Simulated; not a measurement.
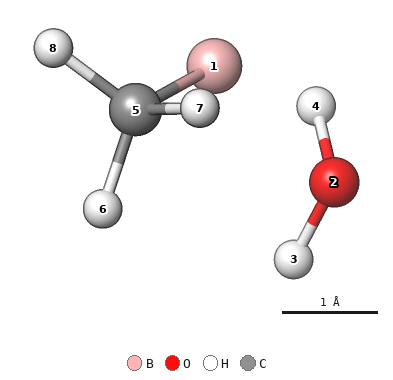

Fig. 1: The starting structure (ball-and-stick view, seen at a tilt; atoms are numbered from 1 in the order of the input). Bond lengths as drawn: B–C 1.55 Å, C–H 1.10 to 1.11 Å and H–O 0.98 to 1.09 Å.

**CH$_{5}$BO: molecular dynamics (part 1 of 3)**

CH$_{5}$BO, computed with RKS PBE0/cc-pVDZ.

It belongs to a series of runs on one base structure; here: dynamics from the highest image of the converged band. Figures and captions count atoms from 1; the log counts them from 0 in places.

Input:
```yaml
crystal:
  periodic: [false, false, false]
  atoms:
    - { symbol: B, position_ang: [0.244348, -0.050059, -0.576239] }
    - { symbol: O, position_ang: [0.453908, 0.276077, 1.154652] }
    - { symbol: H, position_ang: [0.140438, -0.505833, 1.646058] }
    - { symbol: H, position_ang: [1.272455, -0.034742, 0.502464] }
    - { symbol: C, position_ang: [-1.283124, -0.017613, -0.841213] }
    - { symbol: H, position_ang: [-1.826346, -0.686409, -0.146746] }
    - { symbol: H, position_ang: [-1.629408, 1.012223, -0.626907] }
    - { symbol: H, position_ang: [-1.549373, -0.275044, -1.876171] }
basis:
  gaussian: { orbitals: cc-pVDZ }
hamiltonian:
  xc: pbe0
md:
  timestep: 0.5
  n_steps: 200
  ensemble: nve
  temperature: 100.0
  initial_velocities: maxwell_boltzmann
  seed: 10622
```

Hardware: 1 thread of Arm Neoverse V1, 24 GiB of memory available, shared host.

Run as:
```bash
dft run input.yaml --threads 1 --pin off --max-ram 2048MiB --backend cpu --events-out ev --progress --plain --runs-dir out
```

What the program printed:
```
Engine: dft, aarch64-unknown-linux-gnu
Functional definition: PBE0
  parameter a = 0.25
  parameter kappa = 0.804
  parameter beta = 0.06672455060314922
  exchange = (1 - a)*pbe_x(kappa = kappa, mu = beta*pi^2/3) + a*exact_x
  correlation = pbe_c(beta = beta)
710 factors; integrals over basis functions are off by at most 3.4e-4 eV
mean field evaluation 1: about -3828.3429 eV, gradient 5.2e1 eV
mean field evaluation 2: about -3824.8271 eV, gradient 6.7e1 eV
mean field evaluation 4: about -3833.9491 eV, gradient 2.1e0 eV
mean field evaluation 8: about -3833.9590 eV, gradient 2.0e-2 eV
mean field -3833.95903241 eV, -140.8953956901 hartree, gradient 4.5e-5 eV, S^2 0.000000; 0 other end points of the search recorded, 0 dependent functions left out
the calculation of the forces begins
reference -3833.95905431 eV, -140.8953964951 hartree; 12, 12 occupied and 55, 55 virtual orbitals, 710 factors
md step     0: t =     0.00 fs  T =   100.0 K  F+E_penalty+E_count = -3833.95903241 eV  E_kin = 0.077556 eV  conserved = -3833.88147641 eV  (24 SCF iters)
these checks for a lower state are left out or cut short: starts, cluster_reference, orbital_swaps, neighbouring_geometries, increment
710 factors; integrals over basis functions are off by at most 3.4e-4 eV
mean field evaluation 16: about -3833.9575 eV, gradient 3.7e-1 eV
mean field -3833.95811316 eV, -140.8953619085 hartree, gradient 1.6e-5 eV, S^2 0.000000; 0 other end points of the search recorded, 0 dependent functions left out
the calculation of the forces begins
reference -3833.95813505 eV, -140.8953627129 hartree; 12, 12 occupied and 55, 55 virtual orbitals, 710 factors
md step     1: t =     0.50 fs  T =    98.8 K  F+E_penalty+E_count = -3833.95811316 eV  E_kin = 0.076653 eV  conserved = -3833.88145997 eV  (23 SCF iters)
[... from here on the SCF iterations and repeated set-up lines of each step are left out, up to the last step ...]
md step     2: t =     1.00 fs  T =    95.7 K  F+E_penalty+E_count = -3833.95563667 eV  E_kin = 0.074220 eV  conserved = -3833.88141686 eV  (23 SCF iters)
md step     3: t =     1.50 fs  T =    91.4 K  F+E_penalty+E_count = -3833.95227439 eV  E_kin = 0.070912 eV  conserved = -3833.88136203 eV  (23 SCF iters)
md step     4: t =     2.00 fs  T =    87.1 K  F+E_penalty+E_count = -3833.94887950 eV  E_kin = 0.067564 eV  conserved = -3833.88131515 eV  (23 SCF iters)
md step     5: t =     2.50 fs  T =    83.7 K  F+E_penalty+E_count = -3833.94618296 eV  E_kin = 0.064890 eV  conserved = -3833.88129256 eV  (23 SCF iters)
md step     6: t =     3.00 fs  T =    81.5 K  F+E_penalty+E_count = -3833.94453959 eV  E_kin = 0.063239 eV  conserved = -3833.88130080 eV  (23 SCF iters)
md step     7: t =     3.50 fs  T =    80.6 K  F+E_penalty+E_count = -3833.94382678 eV  E_kin = 0.062493 eV  conserved = -3833.88133399 eV  (23 SCF iters)
md step     8: t =     4.00 fs  T =    80.1 K  F+E_penalty+E_count = -3833.94353352 eV  E_kin = 0.062157 eV  conserved = -3833.88137697 eV  (23 SCF iters)
md step     9: t =     4.50 fs  T =    79.4 K  F+E_penalty+E_count = -3833.94299446 eV  E_kin = 0.061583 eV  conserved = -3833.88141186 eV  (23 SCF iters)
md step    10: t =     5.00 fs  T =    77.7 K  F+E_penalty+E_count = -3833.94166678 eV  E_kin = 0.060242 eV  conserved = -3833.88142513 eV  (23 SCF iters)
md step    11: t =     5.50 fs  T =    74.7 K  F+E_penalty+E_count = -3833.93934227 eV  E_kin = 0.057930 eV  conserved = -3833.88141191 eV  (23 SCF iters)
md step    12: t =     6.00 fs  T =    70.7 K  F+E_penalty+E_count = -3833.93622589 eV  E_kin = 0.054849 eV  conserved = -3833.88137658 eV  (23 SCF iters)
md step    13: t =     6.50 fs  T =    66.5 K  F+E_penalty+E_count = -3833.93286935 eV  E_kin = 0.051539 eV  conserved = -3833.88133030 eV  (23 SCF iters)
md step    14: t =     7.00 fs  T =    62.8 K  F+E_penalty+E_count = -3833.92999750 eV  E_kin = 0.048711 eV  conserved = -3833.88128677 eV  (24 SCF iters)
md step    15: t =     7.50 fs  T =    60.6 K  F+E_penalty+E_count = -3833.92829357 eV  E_kin = 0.047036 eV  conserved = -3833.88125779 eV  (24 SCF iters)
md step    16: t =     8.00 fs  T =    60.6 K  F+E_penalty+E_count = -3833.92821384 eV  E_kin = 0.046964 eV  conserved = -3833.88124967 eV  (23 SCF iters)
md step    17: t =     8.50 fs  T =    62.7 K  F+E_penalty+E_count = -3833.92988770 eV  E_kin = 0.048626 eV  conserved = -3833.88126162 eV  (23 SCF iters)
md step    18: t =     9.00 fs  T =    66.8 K  F+E_penalty+E_count = -3833.93312984 eV  E_kin = 0.051844 eV  conserved = -3833.88128625 eV  (25 SCF iters)
md step    19: t =     9.50 fs  T =    72.5 K  F+E_penalty+E_count = -3833.93755636 eV  E_kin = 0.056244 eV  conserved = -3833.88131199 eV  (25 SCF iters)
md step    20: t =    10.00 fs  T =    79.2 K  F+E_penalty+E_count = -3833.94276663 eV  E_kin = 0.061440 eV  conserved = -3833.88132637 eV  (25 SCF iters)
md step    21: t =    10.50 fs  T =    86.7 K  F+E_penalty+E_count = -3833.94853880 eV  E_kin = 0.067219 eV  conserved = -3833.88131931 eV  (25 SCF iters)
md step    22: t =    11.00 fs  T =    95.0 K  F+E_penalty+E_count = -3833.95498857 eV  E_kin = 0.073703 eV  conserved = -3833.88128509 eV  (25 SCF iters)
md step    23: t =    11.50 fs  T =   105.0 K  F+E_penalty+E_count = -3833.96265821 eV  E_kin = 0.081435 eV  conserved = -3833.88122326 eV  (25 SCF iters)
md step    24: t =    12.00 fs  T =   117.8 K  F+E_penalty+E_count = -3833.97252146 eV  E_kin = 0.091383 eV  conserved = -3833.88113821 eV  (25 SCF iters)
md step    25: t =    12.50 fs  T =   135.2 K  F+E_penalty+E_count = -3833.98591322 eV  E_kin = 0.104876 eV  conserved = -3833.88103724 eV  (25 SCF iters)
md step    26: t =    13.00 fs  T =   159.2 K  F+E_penalty+E_count = -3834.00441646 eV  E_kin = 0.123489 eV  conserved = -3833.88092701 eV  (25 SCF iters)
md step    27: t =    13.50 fs  T =   192.1 K  F+E_penalty+E_count = -3834.02976317 eV  E_kin = 0.148954 eV  conserved = -3833.88080951 eV  (24 SCF iters)
md step    28: t =    14.00 fs  T =   236.1 K  F+E_penalty+E_count = -3834.06381263 eV  E_kin = 0.183133 eV  conserved = -3833.88067922 eV  (25 SCF iters)
md step    29: t =    14.50 fs  T =   294.1 K  F+E_penalty+E_count = -3834.10864862 eV  E_kin = 0.228124 eV  conserved = -3833.88052457 eV  (24 SCF iters)
md step    30: t =    15.00 fs  T =   369.3 K  F+E_penalty+E_count = -3834.16677939 eV  E_kin = 0.286446 eV  conserved = -3833.88033333 eV  (25 SCF iters)
md step    31: t =    15.50 fs  T =   465.8 K  F+E_penalty+E_count = -3834.24135987 eV  E_kin = 0.361259 eV  conserved = -3833.88010041 eV  (24 SCF iters)
md step    32: t =    16.00 fs  T =   588.6 K  F+E_penalty+E_count = -3834.33631135 eV  E_kin = 0.456474 eV  conserved = -3833.87983702 eV  (25 SCF iters)
md step    33: t =    16.50 fs  T =   743.5 K  F+E_penalty+E_count = -3834.45621162 eV  E_kin = 0.576638 eV  conserved = -3833.87957335 eV  (25 SCF iters)
md step    34: t =    17.00 fs  T =   936.8 K  F+E_penalty+E_count = -3834.60589490 eV  E_kin = 0.726539 eV  conserved = -3833.87935610 eV  (26 SCF iters)
md step    35: t =    17.50 fs  T =  1174.0 K  F+E_penalty+E_count = -3834.78978343 eV  E_kin = 0.910545 eV  conserved = -3833.87923883 eV  (25 SCF iters)
md step    36: t =    18.00 fs  T =  1459.3 K  F+E_penalty+E_count = -3835.01107559 eV  E_kin = 1.131805 eV  conserved = -3833.87927085 eV  (25 SCF iters)
md step    37: t =    18.50 fs  T =  1794.1 K  F+E_penalty+E_count = -3835.27092052 eV  E_kin = 1.391408 eV  conserved = -3833.87951288 eV  (25 SCF iters)
md step    38: t =    19.00 fs  T =  2175.6 K  F+E_penalty+E_count = -3835.56742425 eV  E_kin = 1.687338 eV  conserved = -3833.88008576 eV  (25 SCF iters)
md step    39: t =    19.50 fs  T =  2595.2 K  F+E_penalty+E_count = -3835.89394908 eV  E_kin = 2.012734 eV  conserved = -3833.88121522 eV  (23 SCF iters)
md step    40: t =    20.00 fs  T =  3034.4 K  F+E_penalty+E_count = -3836.23642385 eV  E_kin = 2.353352 eV  conserved = -3833.88307157 eV  (23 SCF iters)
md step    41: t =    20.50 fs  T =  3463.7 K  F+E_penalty+E_count = -3836.57172538 eV  E_kin = 2.686338 eV  conserved = -3833.88538729 eV  (24 SCF iters)
md step    42: t =    21.00 fs  T =  3847.2 K  F+E_penalty+E_count = -3836.87120324 eV  E_kin = 2.983741 eV  conserved = -3833.88746249 eV  (23 SCF iters)
md step    43: t =    21.50 fs  T =  4152.2 K  F+E_penalty+E_count = -3837.10906097 eV  E_kin = 3.220310 eV  conserved = -3833.88875099 eV  (24 SCF iters)
md step    44: t =    22.00 fs  T =  4358.4 K  F+E_penalty+E_count = -3837.26936874 eV  E_kin = 3.380233 eV  conserved = -3833.88913574 eV  (24 SCF iters)
md step    45: t =    22.50 fs  T =  4460.2 K  F+E_penalty+E_count = -3837.34795874 eV  E_kin = 3.459187 eV  conserved = -3833.88877215 eV  (23 SCF iters)
md step    46: t =    23.00 fs  T =  4464.6 K  F+E_penalty+E_count = -3837.35045105 eV  E_kin = 3.462527 eV  conserved = -3833.88792430 eV  (23 SCF iters)
md step    47: t =    23.50 fs  T =  4386.2 K  F+E_penalty+E_count = -3837.28861948 eV  E_kin = 3.401747 eV  conserved = -3833.88687262 eV  (23 SCF iters)
md step    48: t =    24.00 fs  T =  4243.0 K  F+E_penalty+E_count = -3837.17655568 eV  E_kin = 3.290705 eV  conserved = -3833.88585030 eV  (23 SCF iters)
md step    49: t =    24.50 fs  T =  4052.0 K  F+E_penalty+E_count = -3837.02760249 eV  E_kin = 3.142606 eV  conserved = -3833.88499647 eV  (23 SCF iters)
md step    50: t =    25.00 fs  T =  3827.2 K  F+E_penalty+E_count = -3836.85259922 eV  E_kin = 2.968243 eV  conserved = -3833.88435612 eV  (24 SCF iters)
md step    51: t =    25.50 fs  T =  3578.7 K  F+E_penalty+E_count = -3836.65939964 eV  E_kin = 2.775486 eV  conserved = -3833.88391358 eV  (24 SCF iters)
md step    52: t =    26.00 fs  T =  3313.3 K  F+E_penalty+E_count = -3836.45324311 eV  E_kin = 2.569626 eV  conserved = -3833.88361752 eV  (24 SCF iters)
md step    53: t =    26.50 fs  T =  3035.5 K  F+E_penalty+E_count = -3836.23760025 eV  E_kin = 2.354202 eV  conserved = -3833.88339779 eV  (24 SCF iters)
md step    54: t =    27.00 fs  T =  2749.0 K  F+E_penalty+E_count = -3836.01522121 eV  E_kin = 2.132035 eV  conserved = -3833.88318670 eV  (24 SCF iters)
md step    55: t =    27.50 fs  T =  2457.8 K  F+E_penalty+E_count = -3835.78912135 eV  E_kin = 1.906191 eV  conserved = -3833.88293071 eV  (24 SCF iters)
md step    56: t =    28.00 fs  T =  2167.1 K  F+E_penalty+E_count = -3835.56333877 eV  E_kin = 1.680747 eV  conserved = -3833.88259172 eV  (25 SCF iters)
md step    57: t =    28.50 fs  T =  1884.2 K  F+E_penalty+E_count = -3835.34344100 eV  E_kin = 1.461294 eV  conserved = -3833.88214734 eV  (24 SCF iters)
md step    58: t =    29.00 fs  T =  1618.4 K  F+E_penalty+E_count = -3835.13676100 eV  E_kin = 1.255160 eV  conserved = -3833.88160083 eV  (25 SCF iters)
md step    59: t =    29.50 fs  T =  1381.3 K  F+E_penalty+E_count = -3834.95224313 eV  E_kin = 1.071255 eV  conserved = -3833.88098858 eV  (25 SCF iters)
md step    60: t =    30.00 fs  T =  1185.5 K  F+E_penalty+E_count = -3834.79981267 eV  E_kin = 0.919435 eV  conserved = -3833.88037779 eV  (25 SCF iters)
md step    61: t =    30.50 fs  T =  1043.7 K  F+E_penalty+E_count = -3834.68930075 eV  E_kin = 0.809443 eV  conserved = -3833.87985730 eV  (24 SCF iters)
md step    62: t =    31.00 fs  T =   966.5 K  F+E_penalty+E_count = -3834.62907345 eV  E_kin = 0.749556 eV  conserved = -3833.87951743 eV  (24 SCF iters)
md step    63: t =    31.50 fs  T =   960.9 K  F+E_penalty+E_count = -3834.62467652 eV  E_kin = 0.745257 eV  conserved = -3833.87941923 eV  (24 SCF iters)
md step    64: t =    32.00 fs  T =  1029.4 K  F+E_penalty+E_count = -3834.67792494 eV  E_kin = 0.798353 eV  conserved = -3833.87957180 eV  (24 SCF iters)
md step    65: t =    32.50 fs  T =  1169.3 K  F+E_penalty+E_count = -3834.78675822 eV  E_kin = 0.906826 eV  conserved = -3833.87993227 eV  (24 SCF iters)
md step    66: t =    33.00 fs  T =  1373.8 K  F+E_penalty+E_count = -3834.94587982 eV  E_kin = 1.065453 eV  conserved = -3833.88042691 eV  (25 SCF iters)
md step    67: t =    33.50 fs  T =  1633.5 K  F+E_penalty+E_count = -3835.14787528 eV  E_kin = 1.266883 eV  conserved = -3833.88099185 eV  (24 SCF iters)
md step    68: t =    34.00 fs  T =  1937.5 K  F+E_penalty+E_count = -3835.38423255 eV  E_kin = 1.502609 eV  conserved = -3833.88162323 eV  (24 SCF iters)
md step    69: t =    34.50 fs  T =  2273.3 K  F+E_penalty+E_count = -3835.64554466 eV  E_kin = 1.763113 eV  conserved = -3833.88243175 eV  (23 SCF iters)
md step    70: t =    35.00 fs  T =  2625.8 K  F+E_penalty+E_count = -3835.92014472 eV  E_kin = 2.036448 eV  conserved = -3833.88369682 eV  (23 SCF iters)
md step    71: t =    35.50 fs  T =  2971.5 K  F+E_penalty+E_count = -3836.19050116 eV  E_kin = 2.304606 eV  conserved = -3833.88589491 eV  (23 SCF iters)
md step    72: t =    36.00 fs  T =  3272.1 K  F+E_penalty+E_count = -3836.42727312 eV  E_kin = 2.537700 eV  conserved = -3833.88957321 eV  (23 SCF iters)
md step    73: t =    36.50 fs  T =  3466.8 K  F+E_penalty+E_count = -3836.58345298 eV  E_kin = 2.688741 eV  conserved = -3833.89471150 eV  (23 SCF iters)
md step    74: t =    37.00 fs  T =  3481.0 K  F+E_penalty+E_count = -3836.59875669 eV  E_kin = 2.699753 eV  conserved = -3833.89900328 eV  (23 SCF iters)
md step    75: t =    37.50 fs  T =  3277.0 K  F+E_penalty+E_count = -3836.43760077 eV  E_kin = 2.541501 eV  conserved = -3833.89609981 eV  (23 SCF iters)
md step    76: t =    38.00 fs  T =  2958.4 K  F+E_penalty+E_count = -3836.17508295 eV  E_kin = 2.294416 eV  conserved = -3833.88066686 eV  (24 SCF iters)
md step    77: t =    38.50 fs  T =  2812.2 K  F+E_penalty+E_count = -3836.04567958 eV  E_kin = 2.181018 eV  conserved = -3833.86466119 eV  (24 SCF iters)
md step    78: t =    39.00 fs  T =  3084.5 K  F+E_penalty+E_count = -3836.26339376 eV  E_kin = 2.392212 eV  conserved = -3833.87118193 eV  (24 SCF iters)
md step    79: t =    39.50 fs  T =  3669.8 K  F+E_penalty+E_count = -3836.73927081 eV  E_kin = 2.846129 eV  conserved = -3833.89314186 eV  (24 SCF iters)
md step    80: t =    40.00 fs  T =  4210.3 K  F+E_penalty+E_count = -3837.17083133 eV  E_kin = 3.265347 eV  conserved = -3833.90548401 eV  (23 SCF iters)
md step    81: t =    40.50 fs  T =  4459.1 K  F+E_penalty+E_count = -3837.36182494 eV  E_kin = 3.458262 eV  conserved = -3833.90356322 eV  (23 SCF iters)
md step    82: t =    41.00 fs  T =  4401.6 K  F+E_penalty+E_count = -3837.30957363 eV  E_kin = 3.413718 eV  conserved = -3833.89585597 eV  (23 SCF iters)
md step    83: t =    41.50 fs  T =  4146.0 K  F+E_penalty+E_count = -3837.10418647 eV  E_kin = 3.215503 eV  conserved = -3833.88868308 eV  (24 SCF iters)
md step    84: t =    42.00 fs  T =  3809.8 K  F+E_penalty+E_count = -3836.83862779 eV  E_kin = 2.954695 eV  conserved = -3833.88393257 eV  (23 SCF iters)
md step    85: t =    42.50 fs  T =  3475.4 K  F+E_penalty+E_count = -3836.57676051 eV  E_kin = 2.695388 eV  conserved = -3833.88137234 eV  (24 SCF iters)
md step    86: t =    43.00 fs  T =  3188.5 K  F+E_penalty+E_count = -3836.35318614 eV  E_kin = 2.472881 eV  conserved = -3833.88030529 eV  (24 SCF iters)
md step    87: t =    43.50 fs  T =  2967.6 K  F+E_penalty+E_count = -3836.18171755 eV  E_kin = 2.301585 eV  conserved = -3833.88013304 eV  (24 SCF iters)
md step    88: t =    44.00 fs  T =  2814.7 K  F+E_penalty+E_count = -3836.06341419 eV  E_kin = 2.182967 eV  conserved = -3833.88044685 eV  (24 SCF iters)
md step    89: t =    44.50 fs  T =  2722.3 K  F+E_penalty+E_count = -3835.99228330 eV  E_kin = 2.111296 eV  conserved = -3833.88098767 eV  (24 SCF iters)
```

The PBE0/cc-pVDZ dynamics run behind this (8 atoms in its input) needed 5.4 min on one thread of Arm Neoverse V1. The machine was shared, and the program was a development build.
